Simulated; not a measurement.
# 1T-ZrS2 bilayer (AB) in a perpendicular field, part 4 of 4

What dipole does a perpendicular field induce in the 1T-ZrS2 bilayer (AB), and does the gap follow? A positive field points along +c.

Plane-wave DFT, PBEsol-D3(BJ), built-in PAW (the session's first sound run).

So far. Step 13 (Same geometry, cutoff 420 eV, functional LDA (run 2)): The dipole is -0.0601 e·Å. Step 14 (Response at this level): The induced dipole is that of a conductor 9.71 Å thick.

### 15. Same geometry, cutoff 420 eV, functional PBE

This step: plane-wave DFT, PBE, built-in PAW.

The geometry is kept and the functional is PBE; other changes against the main runs: SCF threshold 1.0e-10 → 1.0e-09 eV, k-mesh 18×18×1 → 6×6×1 and no dispersion term, which doesn't act on the electrons.

input.yaml reads:

```yaml
crystal:
  lattice:
    - [3.5982807871, 0.0, 0.0]
    - [-1.7991403936, 3.1162025716, 0.0]
    - [0.0, 0.0, 26.6253495419]
  atoms:
    - { symbol: S, position: [0.6666666667, 0.3333333333, 0.3380237313] }
    - { symbol: Zr, position: [0.0, 0.0, 0.3928415696] }
    - { symbol: S, position: [0.3333333333, 0.6666666667, 0.4475208653] }
    - { symbol: S, position: [0.0, 0.0, 0.5524791347] }
    - { symbol: Zr, position: [0.3333333333, 0.6666666667, 0.6071584304] }
    - { symbol: S, position: [0.6666666667, 0.3333333333, 0.6619762687] }
kpoints:
  mp_grid: { grid: [6, 6, 1] }
hamiltonian:
  xc: pbe
scf:
  occupations: { method: fermi_dirac, width: 0.05 }
  convergence: { dr2_threshold: 1.0e-09 }
efield:
  axis: 3
  dipole_correction: true
  ramp_position: 0.97
  ramp_width: 0.06
  amplitude: 0.1
output:
  write_potential: true
  write_density: true
  volumetric_format: npy
```

On the command line:

```
> dft run input.yaml --threads 4 --pin off --max-ram 6144MiB --backend cpu --events-out ev --progress --plain --runs-dir out
```

Numbers of over 12 decimals in the logs are rounded to 6 here.

Log:

```text
[...]
Crystal: 6 atoms, lattice volume = 298.549 Å³
Basis set: ecut = 420 eV, 5777 PW (Γ)
Bands: 30, of which v1, the nominal top of the filled ones, is band 24 counted from 1 (23 counted from 0)
Symmetry: 6 space group operations
k-points: 7 of 36 (time reversal used)
[...]
k-point 0: bands = [... 20 lower, -0.3531, -0.3531, -0.2094, -0.2094, 1.3589, 1.3589, 1.4472, 1.4472, ... 2 higher]
  k-point 1: bands = [... 20 lower, -1.0011, -0.9621, -0.8035, -0.4563, 1.2977, 1.4775, 2.1247, 2.2369, ... 2 higher]
  k-point 2: bands = [... 20 lower, -1.3497, -1.2706, -1.1661, -1.0670, 0.7742, 1.1248, 2.9257, 3.0367, ... 2 higher]
  k-point 6: bands = [... 20 lower, -2.2671, -2.1553, -1.6736, -1.6410, 2.1838, 2.2662, 2.8066, 2.9099, ... 2 higher]
[key lines of the parts left out:]
SCF converged after 14 iterations
Free energy (F): -11985.073248 eV
Fermi energy:    0.161026 eV
Dipole field:    D = 0.036130 V/Å  (p = 0.059610 e·Å, saw-weighted, corrected)
```

The job ended after 4.4 s (4 threads of Arm Neoverse N1, shared host; peak memory 0.53 GiB; 16 s of CPU time).

The dipole is 0.0596 e·Å.

### 16. Same geometry, cutoff 420 eV, functional PBE (run 2)

The same run in the opposite field.

input.yaml: that of step 15 with these lines changed.

```diff
@@ -24,3 +24,3 @@
   ramp_width: 0.06
-  amplitude: 0.1
+  amplitude: -0.1
 output:
```

Log:

```text
[...]
Crystal: 6 atoms, lattice volume = 298.549 Å³
Basis set: ecut = 420 eV, 5777 PW (Γ)
Bands: 30, of which v1, the nominal top of the filled ones, is band 24 counted from 1 (23 counted from 0)
Symmetry: 6 space group operations
k-points: 7 of 36 (time reversal used)
[...]
k-point 0: bands = [... 20 lower, -0.3531, -0.3531, -0.2094, -0.2094, 1.3589, 1.3589, 1.4472, 1.4472, ... 2 higher]
  k-point 1: bands = [... 20 lower, -1.0011, -0.9621, -0.8035, -0.4563, 1.2977, 1.4776, 2.1247, 2.2370, ... 2 higher]
  k-point 2: bands = [... 20 lower, -1.3497, -1.2706, -1.1661, -1.0670, 0.7742, 1.1249, 2.9257, 3.0367, ... 2 higher]
  k-point 6: bands = [... 20 lower, -2.2671, -2.1553, -1.6736, -1.6410, 2.1838, 2.2662, 2.8066, 2.9099, ... 2 higher]
[key lines of the parts left out:]
SCF converged after 14 iterations
Free energy (F): -11985.073248 eV
Fermi energy:    0.161029 eV
Dipole field:    D = -0.036136 V/Å  (p = -0.059621 e·Å, saw-weighted, corrected)
```

Wall time 4.5 s (4 threads); peak memory 0.53 GiB; 16 s of CPU time.

The dipole is -0.0596 e·Å.

### 17. Response at this level

This step: plane-wave DFT, PBE, built-in PAW; response to a field along the normal, atoms held.

The induced dipole is that of a conductor 9.62 Å thick.

### 18. Same geometry, cutoff 500 eV, functional r2SCAN

This step: plane-wave DFT, r2SCAN, built-in PAW.

The geometry is kept and the functional is r2SCAN; other changes against the main runs: SCF threshold 1.0e-10 → 1.0e-09 eV, cutoff 420 → 500, k-mesh 18×18×1 → 6×6×1 and no dispersion term, which doesn't act on the electrons.

input.yaml: that of step 16 with these lines changed.

```diff
@@ -15,3 +15,3 @@
 hamiltonian:
-  xc: pbe
+  xc: r2scan
 scf:
@@ -24,3 +24,3 @@
   ramp_width: 0.06
-  amplitude: -0.1
+  amplitude: 0.1
 output:
```

Log:

```text
[...]
Crystal: 6 atoms, lattice volume = 298.549 Å³
Basis set: ecut = 500 eV, 7669 PW (Γ), exchange–correlation on 108×108×800 points (64 copies of the dense FFT grid, shifted against one another)
Bands: 30, of which v1, the nominal top of the filled ones, is band 24 counted from 1 (23 counted from 0)
Symmetry: 6 space group operations
k-points: 7 of 36 (time reversal used)
[...]
k-point 0: bands = [... 20 lower, -0.6369, -0.6369, -0.4850, -0.4850, 1.4064, 1.4064, 1.5039, 1.5039, ... 2 higher]
  k-point 1: bands = [... 20 lower, -1.2816, -1.2355, -1.0667, -0.7152, 1.3585, 1.5436, 2.1830, 2.3018, ... 2 higher]
  k-point 2: bands = [... 20 lower, -1.6530, -1.5506, -1.4590, -1.3493, 0.8280, 1.1854, 3.0229, 3.1423, ... 2 higher]
  k-point 6: bands = [... 20 lower, -2.5993, -2.4755, -1.9797, -1.9435, 2.2778, 2.3694, 2.9107, 3.0120, ... 2 higher]
[key lines of the parts left out:]
SCF converged after 13 iterations
Free energy (F): -12023.836528 eV
Fermi energy:    0.042308 eV
Dipole field:    D = 0.035553 V/Å  (p = 0.058659 e·Å, saw-weighted, corrected)
```

Run time: 12 s. Hardware: 4 threads; peak memory 1 GiB; 46 s of CPU time.

The dipole is 0.0587 e·Å.

### 19. Same geometry, cutoff 500 eV, functional r2SCAN (run 2)

The same run in the opposite field.

input.yaml: that of step 18 with these lines changed.

```diff
@@ -24,3 +24,3 @@
   ramp_width: 0.06
-  amplitude: 0.1
+  amplitude: -0.1
 output:
```

Log:

```text
[...]
Crystal: 6 atoms, lattice volume = 298.549 Å³
Basis set: ecut = 500 eV, 7669 PW (Γ), exchange–correlation on 108×108×800 points (64 copies of the dense FFT grid, shifted against one another)
Bands: 30, of which v1, the nominal top of the filled ones, is band 24 counted from 1 (23 counted from 0)
Symmetry: 6 space group operations
k-points: 7 of 36 (time reversal used)
[...]
k-point 0: bands = [... 20 lower, -0.6369, -0.6369, -0.4850, -0.4850, 1.4064, 1.4064, 1.5039, 1.5039, ... 2 higher]
  k-point 1: bands = [... 20 lower, -1.2816, -1.2355, -1.0666, -0.7152, 1.3585, 1.5436, 2.1830, 2.3018, ... 2 higher]
  k-point 2: bands = [... 20 lower, -1.6530, -1.5506, -1.4590, -1.3493, 0.8280, 1.1854, 3.0229, 3.1423, ... 2 higher]
  k-point 6: bands = [... 20 lower, -2.5993, -2.4755, -1.9797, -1.9435, 2.2779, 2.3694, 2.9107, 3.0120, ... 2 higher]
[key lines of the parts left out:]
SCF converged after 13 iterations
Free energy (F): -12023.836528 eV
Fermi energy:    0.042312 eV
Dipole field:    D = -0.035554 V/Å  (p = -0.058660 e·Å, saw-weighted, corrected)
```

It took 12 s on 4 threads; peak memory 1 GiB.

The dipole is -0.0587 e·Å.

### 20. Response at this level

This step: plane-wave DFT, r2SCAN, built-in PAW; response to a field along the normal, atoms held.

The induced dipole is that of a conductor 9.47 Å thick.

### 21. Same geometry, cutoff 420 eV, functional HSE06

This step: plane-wave DFT, HSE06, built-in PAW.

The geometry is kept and the functional is HSE06; other changes against the main runs: SCF threshold 1.0e-10 → 1.0e-09 eV, k-mesh 18×18×1 → 6×6×1 and no dispersion term, which doesn't act on the electrons.

input.yaml: that of step 19 with these lines changed.

```diff
@@ -15,3 +15,3 @@
 hamiltonian:
-  xc: r2scan
+  xc: hse06
 scf:
@@ -24,3 +24,3 @@
   ramp_width: 0.06
-  amplitude: -0.1
+  amplitude: 0.1
 output:
```

Log:

```text
[...]
Crystal: 6 atoms, lattice volume = 298.549 Å³
Basis set: ecut = 420 eV, 5777 PW (Γ)
Bands: 30, of which v1, the nominal top of the filled ones, is band 24 counted from 1 (23 counted from 0)
Symmetry: 6 space group operations
k-points: 7 of 36 (time reversal used)
[...]
k-point 0: bands = [... 20 lower, -0.9477, -0.9477, -0.7857, -0.7857, 1.6672, 1.6672, 1.7719]
  k-point 1: bands = [... 20 lower, -1.6533, -1.5815, -1.4007, -1.0528, 1.5757, 1.7713, 2.4878]
  k-point 2: bands = [... 20 lower, -2.0619, -1.9527, -1.8564, -1.7460, 0.9906, 1.3771, 3.4005]
  k-point 6: bands = [... 20 lower, -3.0812, -2.9478, -2.4557, -2.4210, 2.5769, 2.6742, 3.2576]
  guard bands above this table: 3 of the run's 30 bands. The solve was not asked for them (output.publish_guard_bands: true or output.eigenvalues: true publishes all)
[key lines of the parts left out:]
Free energy (F): -11992.435962 eV
Fermi energy:    -0.035400 eV
Dipole field:    D = 0.035218 V/Å  (p = 0.058106 e·Å, saw-weighted, corrected)
```

Wall time 66 s (4 threads); peak memory 3.6 GiB.

The dipole is 0.0581 e·Å.

### 22. Same geometry, cutoff 420 eV, functional HSE06 (run 2)

The same run in the opposite field.

input.yaml: that of step 21 with these lines changed.

```diff
@@ -24,3 +24,3 @@
   ramp_width: 0.06
-  amplitude: 0.1
+  amplitude: -0.1
 output:
```

Log:

```text
[...]
Crystal: 6 atoms, lattice volume = 298.549 Å³
Basis set: ecut = 420 eV, 5777 PW (Γ)
Bands: 30, of which v1, the nominal top of the filled ones, is band 24 counted from 1 (23 counted from 0)
Symmetry: 6 space group operations
k-points: 7 of 36 (time reversal used)
[...]
--- Band table (eV; the first three rows and the last of 7) ---
  k-point 0: bands = [... 20 lower, -0.9477, -0.9477, -0.7857, -0.7857, 1.6672, 1.6672, 1.7719]
  k-point 1: bands = [... 20 lower, -1.6533, -1.5815, -1.4007, -1.0528, 1.5757, 1.7713, 2.4878]
  k-point 2: bands = [... 20 lower, -2.0619, -1.9527, -1.8564, -1.7460, 0.9906, 1.3771, 3.4005]
  k-point 6: bands = [... 20 lower, -3.0812, -2.9478, -2.4557, -2.4210, 2.5769, 2.6742, 3.2576]
[...]
[key lines of the parts left out:]
Free energy (F): -11992.435962 eV
Fermi energy:    -0.035399 eV
Dipole field:    D = -0.035219 V/Å  (p = -0.058107 e·Å, saw-weighted, corrected)
```

The job ended after 66 s (4 threads; peak memory 3.6 GiB; 4.2 min of CPU time).

The dipole is -0.0581 e·Å.

### 23. Side by side

Times are for 4 threads of Arm Neoverse N1, shared host. The series side by side:

```csv
no.,functional,field,dipole along the normal (e·Å),time,memory (GiB)
1,lda,0.1 V/Å,0.06014,4.2 s,0.51
2,lda,-0.1 V/Å,-0.06014,4.2 s,0.51
3,pbe,0.1 V/Å,0.05961,4.4 s,0.53
4,pbe,-0.1 V/Å,-0.05962,4.5 s,0.53
5,r2scan,0.1 V/Å,0.05866,12 s,1.0
6,r2scan,-0.1 V/Å,-0.05866,12 s,1.0
7,hse06,0.1 V/Å,0.05811,66 s,3.6
8,hse06,-0.1 V/Å,-0.05811,66 s,3.6
```

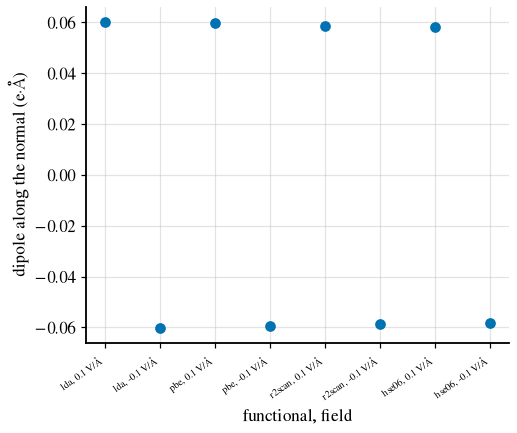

The series as plots.

### 24. Response at this level

This step: plane-wave DFT, HSE06, built-in PAW; response to a field along the normal, atoms held.

The induced dipole is that of a conductor 9.38 Å thick.

### 25. The same run with other settings: efield.amplitude = 0.2

This step: plane-wave DFT, PBEsol-D3(BJ), built-in PAW.

A run with a changed input: it repeats the earlier run at 0.1 V/Å with efield.amplitude from 0.1 to 0.2.

input.yaml: that of step 22 with these lines changed.

```diff
@@ -13,8 +13,12 @@
 kpoints:
-  mp_grid: { grid: [6, 6, 1] }
+  mp_grid: { grid: [18, 18, 1] }
+  band_path:
+    path: [[0, 0, 0], [0.5, 0, 0], [0.33333333, 0.33333333, 0], [0, 0, 0]]
+    npoints: 16
 hamiltonian:
-  xc: hse06
+  xc: pbesol
+  dispersion: d3bj
 scf:
   occupations: { method: fermi_dirac, width: 0.05 }
-  convergence: { dr2_threshold: 1.0e-09 }
+  convergence: { dr2_threshold: 1.0e-10 }
 efield:
@@ -24,3 +28,3 @@
   ramp_width: 0.06
-  amplitude: -0.1
+  amplitude: 0.2
 output:
```

Log:

```text
[...]
Crystal: 6 atoms, lattice volume = 298.549 Å³
Basis set: ecut = 420 eV, 5777 PW (Γ)
Bands: 30, of which v1, the nominal top of the filled ones, is band 24 counted from 1 (23 counted from 0)
Symmetry: 6 space group operations
k-points: 37 of 324 (time reversal used)
[...]
SCF iter   1: F=—  HF=-11809.352268 eV  |F-HF|=—  |Δ(HF+E_count)|=         —  Δρ=3.22e-2  dr2=4.73e0  ethr=3.10e-3  p=0.133 e·Å  D=8.06e-2 V/Å  ΔV_dip=-2.15 eV  dr2_dipole=2.47e-3  V_vac-E_F(+/−)=8.70/6.01 eV  ⟨swp⟩=7.3  Hψ=5685  notcnv=0
[...]
SCF iter  14: F=-11807.820738 eV  HF=-11807.820738 eV  |F-HF|=0.00e0  |Δ(HF+E_count)|=  5.64e-11  Δρ=7.33e-8  dr2=3.25e-11  ethr=1.00e-12  p=0.120 e·Å  D=7.25e-2 V/Å  ΔV_dip=-1.93 eV  dr2_dipole=1.96e-13  V_vac-E_F(+/−)=7.35/4.44 eV  ⟨swp⟩=7.2  Hψ=3236  notcnv=0
SCF 1 converged in 14 iterations: F = -11807.820738 eV  dr2 = 3.25e-11
[...]
SCF converged after 14 iterations
Free energy (F): -11807.820738 eV
[...]
Internal energy: -11807.820698 eV  (E = F + TS)
E sigma→0 (E₀):  -11807.820718 eV
Entropy (-TS):   -0.000040 eV (-0.007 meV/atom)
Fermi energy:    0.088979 eV
Dipole field:    D = 0.072498 V/Å  (p = 0.119613 e·Å, saw-weighted, corrected)
Work function:   not extracted (applied field tilts the vacuum); planar V_es + V_field profile in the machine report
[...]
--- Band table (eV; the first three rows and the last of 37) ---
  k-point 0: bands = [... 20 lower, -0.4133, -0.4133, -0.2084, -0.2084, 1.2371, 1.2371, 1.4050, 1.4050, ... 2 higher]
  k-point 1: bands = [... 20 lower, -0.5667, -0.5253, -0.4472, -0.3177, 1.2840, 1.3672, 1.4560, 1.5394, ... 2 higher]
  k-point 2: bands = [... 20 lower, -1.0182, -0.7726, -0.5606, -0.4908, 1.2908, 1.4812, 1.6706, 1.8486, ... 2 higher]
  k-point 36: bands = [... 20 lower, -2.3670, -2.1518, -1.7296, -1.6697, 2.0601, 2.2195, 2.7090, 2.8037, ... 2 higher]
```

Wall time 28 s (4 threads); peak memory 0.74 GiB.

Numbers from this step:

- dipole along the normal: 0.1196 e·Å
- gap along the path: 0.6449 eV
- smallest direct gap along the path: 1.445 eV
- gap, the smaller of path and mesh: 0.6449 eV

The electronic bands at the labelled points (eV, zero at the Fermi level of the run, which the smearing sets inside the gap):

```csv
point,band 21,band 22,band 23,band 24,band 25,band 26,band 27,band 28
Γ,-0.50,-0.50,-0.30,-0.30,1.15,1.15,1.32,1.32
M,-1.77,-1.51,-1.48,-1.22,0.35,0.78,3.06,3.23
K,-2.46,-2.24,-1.82,-1.76,1.97,2.13,2.62,2.71
Γ,-0.50,-0.50,-0.30,-0.30,1.15,1.15,1.32,1.32
```

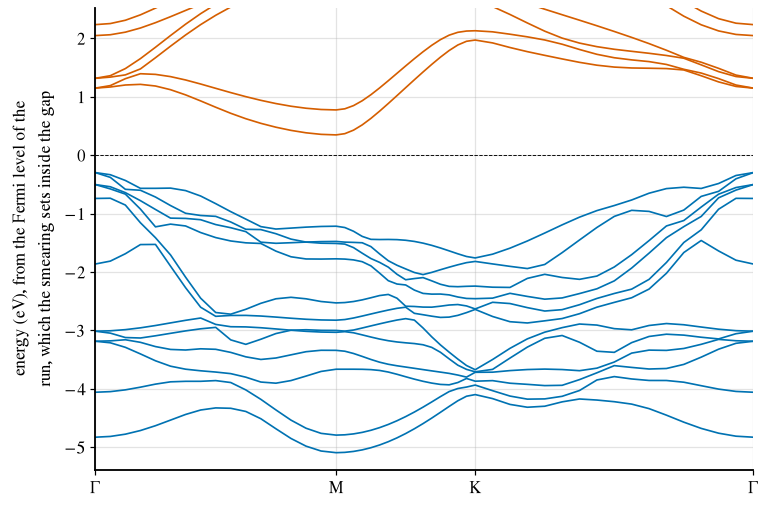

Electronic bands along the path; lines of filled and empty bands in two colours.

```
                               quantity  this run  earlier run  difference
          dipole along the normal (e·Å)    0.1196      0.05980       0.060
                gap along the path (eV)    0.6449       0.6878      -0.043
smallest direct gap along the path (eV)     1.445        1.517      -0.071
```

The applied field differs, and the slope found earlier predicts a dipole of 0.120 e·Å; this run gives 0.120 e·Å, in line with it.

Besides the dipole, what moves beyond 0.01 in its unit (for the dipole 0.5 % and 5e-5 e·Å): smallest direct gap along the path (-0.0714 eV) and gap along the path (-0.0429 eV).

### 26. Varying the input: efield.ramp_width = 0.15

Another changed input: it repeats the earlier run at 0.1 V/Å with efield.ramp_width from 0.06 to 0.15.

input.yaml: that of step 25 with these lines changed.

```diff
@@ -27,4 +27,4 @@
   ramp_position: 0.97
-  ramp_width: 0.06
-  amplitude: 0.2
+  ramp_width: 0.15
+  amplitude: 0.1
 output:
```

Log:

```text
[...]
Crystal: 6 atoms, lattice volume = 298.549 Å³
Basis set: ecut = 420 eV, 5777 PW (Γ)
Bands: 30, of which v1, the nominal top of the filled ones, is band 24 counted from 1 (23 counted from 0)
Symmetry: 6 space group operations
k-points: 37 of 324 (time reversal used)
[...]
SCF iter   1: F=—  HF=-11809.342239 eV  |F-HF|=—  |Δ(HF+E_count)|=         —  Δρ=3.22e-2  dr2=4.72e0  ethr=3.10e-3  p=0.066 e·Å  D=4.03e-2 V/Å  ΔV_dip=-1.07 eV  dr2_dipole=6.15e-4  V_vac-E_F(+/−)=8.05/6.93 eV  ⟨swp⟩=7.3  Hψ=5703  notcnv=0
[...]
SCF iter  17: F=-11807.811768 eV  HF=-11807.811768 eV  |F-HF|=2.36e-11  |Δ(HF+E_count)|=  7.28e-12  Δρ=9.31e-8  dr2=4.00e-11  ethr=1.00e-12  p=0.060 e·Å  D=3.62e-2 V/Å  ΔV_dip=-0.96 eV  dr2_dipole=3.79e-12  V_vac-E_F(+/−)=6.65/5.42 eV  ⟨swp⟩=6.8  Hψ=2743  notcnv=0
SCF 1 converged in 17 iterations: F = -11807.811768 eV  dr2 = 4.00e-11
[...]
SCF converged after 17 iterations
Free energy (F): -11807.811768 eV
[...]
Internal energy: -11807.811739 eV  (E = F + TS)
E sigma→0 (E₀):  -11807.811754 eV
Entropy (-TS):   -0.000029 eV (-0.005 meV/atom)
Fermi energy:    0.006237 eV
Dipole field:    D = 0.036242 V/Å  (p = 0.059795 e·Å, saw-weighted, corrected)
Work function:   not extracted (applied field tilts the vacuum); planar V_es + V_field profile in the machine report
[...]
--- Band table (eV; the first three rows and the last of 37) ---
  k-point 0: bands = [... 20 lower, -0.4582, -0.4582, -0.3145, -0.3145, 1.2023, 1.2023, 1.2885, 1.2885, ... 2 higher]
  k-point 1: bands = [... 20 lower, -0.6279, -0.5708, -0.5553, -0.4232, 1.2476, 1.3307, 1.3413, 1.4247, ... 2 higher]
  k-point 2: bands = [... 20 lower, -1.1169, -0.8190, -0.6653, -0.5725, 1.2482, 1.3727, 1.6320, 1.7360, ... 2 higher]
  k-point 36: bands = [... 20 lower, -2.3897, -2.2802, -1.7946, -1.7645, 2.0248, 2.1047, 2.6547, 2.7668, ... 2 higher]
```

It took 30 s on 4 threads; peak memory 0.73 GiB; 2 min of CPU time.

Numbers from this step:

```
dipole along the normal            : 0.05980 e·Å
gap along the path                 : 0.6878 eV
smallest direct gap along the path : 1.517 eV
gap, the smaller of path and mesh  : 0.6878 eV
```

Electronic bands along the path, in eV, zero at the Fermi level of the run, which the smearing sets inside the gap:

| point | band 21 | band 22 | band 23 | band 24 | band 25 | band 26 | band 27 | band 28 |
| --- | --- | --- | --- | --- | --- | --- | --- | --- |
| Γ | -0.46 | -0.46 | -0.32 | -0.32 | 1.20 | 1.20 | 1.28 | 1.28 |
| M | -1.75 | -1.52 | -1.45 | -1.23 | 0.37 | 0.77 | 3.11 | 3.20 |
| K | -2.40 | -2.29 | -1.80 | -1.77 | 2.02 | 2.10 | 2.65 | 2.76 |
| Γ | -0.46 | -0.46 | -0.32 | -0.32 | 1.20 | 1.20 | 1.28 | 1.28 |

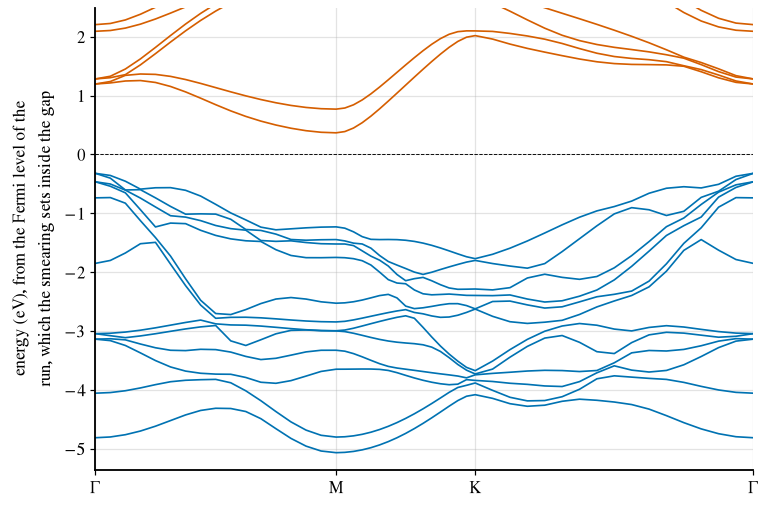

Electronic bands along the path; lines of filled and empty bands in two colours.

| quantity | this run | earlier run | difference |
| --- | --- | --- | --- |
| dipole along the normal (e·Å) | 0.05980 | 0.05980 | -1.1e-7 |
| gap along the path (eV) | 0.6878 | 0.6878 | 0 |
| smallest direct gap along the path (eV) | 1.517 | 1.517 | 0 |

Nothing in the table moves by 0.01 in its unit (for the dipole 0.5 % and 5e-5 e·Å).

### 27. What came out

| Property | Result |
| --- | --- |
| gap without field | 0.706 eV |
| ionisation energy, upper face | 6.28 eV |
| electron affinity, upper face | 5.58 eV |
| equivalent conductor thickness, atoms held | 9.65 Å |
| equivalent conductor thickness, atoms relaxed | 9.92 Å |
| equivalent conductor thickness, LDA | 9.71 Å |
| equivalent conductor thickness, PBE | 9.62 Å |
| equivalent conductor thickness, r2SCAN | 9.47 Å |
| equivalent conductor thickness, HSE06 | 9.38 Å |

What this shows: The induced dipole equals that of a perfect conductor 9.65 Å thick, while the outer atoms lie 8.63 Å apart; an out-of-plane ε follows only once a thickness t is chosen, by 1 − 1/ε = 9.65 Å / t. The gap goes from 0.71 eV to 0.46 eV at 0.5 V/Å. Letting the atoms follow the field adds 0.27 Å to the equivalent conductor thickness: the ionic part of the response. Across the functionals the thickness runs from 9.38 to 9.71 Å; those runs use a coarser k-mesh, so they are to be compared with each other. With the field reversed the gap is 0.59 eV at -0.3 V/Å. Semilocal functionals give gaps that are too small, and excitons are not included. Spin-orbit coupling is left out. With this functional, D3(BJ) tends to leave the relaxed cell short of measured lattice constants, by some per cent.

[Logs are printed without paths, hosts, clocks, repeated set-up lines and the standing remarks that a program may print on its own settings, such as how far it seeks lower states.]

[Hosts, paths, dates, database ids (printed as entryN), source tags and the programs' standing remarks are cut or masked in the printed files.]

[Maps of the electrostatic potential energy from the program leave out the sawtooth potential of an applied field or a dipole correction, so their vacuum need not be flat; planar profiles and work functions include it.]
